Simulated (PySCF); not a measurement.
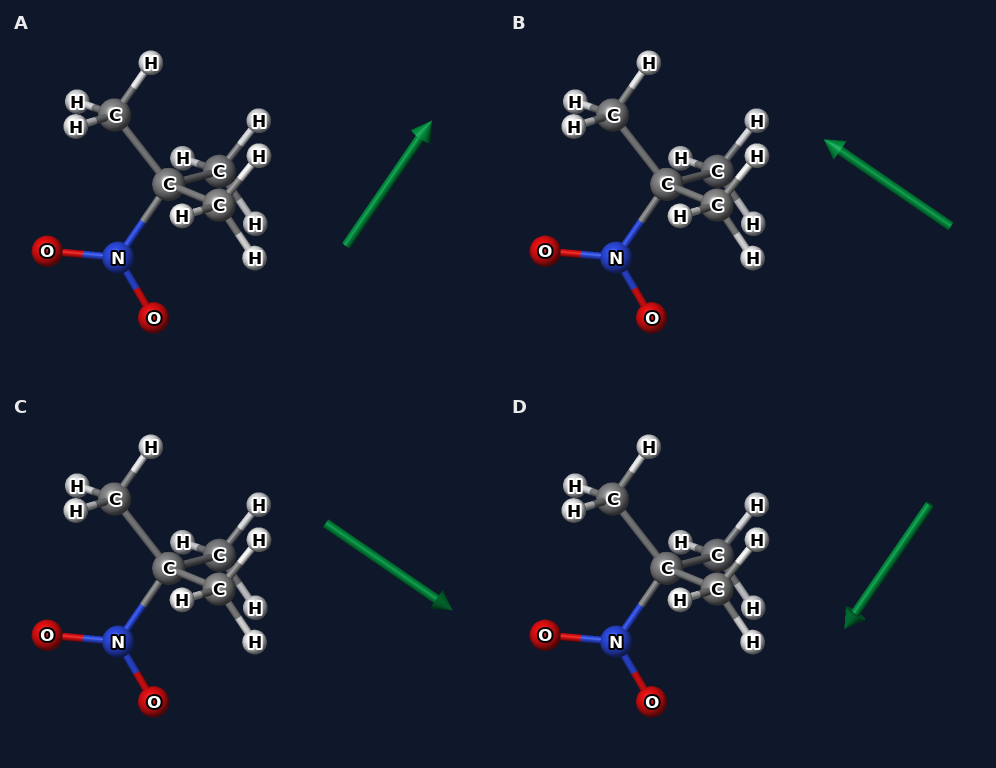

The same molecule four times, each with an arrow. The computed structure is the end point of a PBE0-D3(BJ)/def2-SVP optimisation. No frequency run is at hand to confirm it as a minimum. Method: PBE0/pcSseg-1 in acetone (IEF-PCM) (PySCF 2.14.0).

### Which arrow points along the dipole moment, from the negative to the positive end?

A. The dipole moment is 4.69 D.

Run time: the PBE0/pcSseg-1 NMR shielding run behind this (16 atoms in its input) needed 17 s on one thread of Intel Xeon Platinum 8559C, with a peak memory of 1 GiB. The host was shared with other jobs.
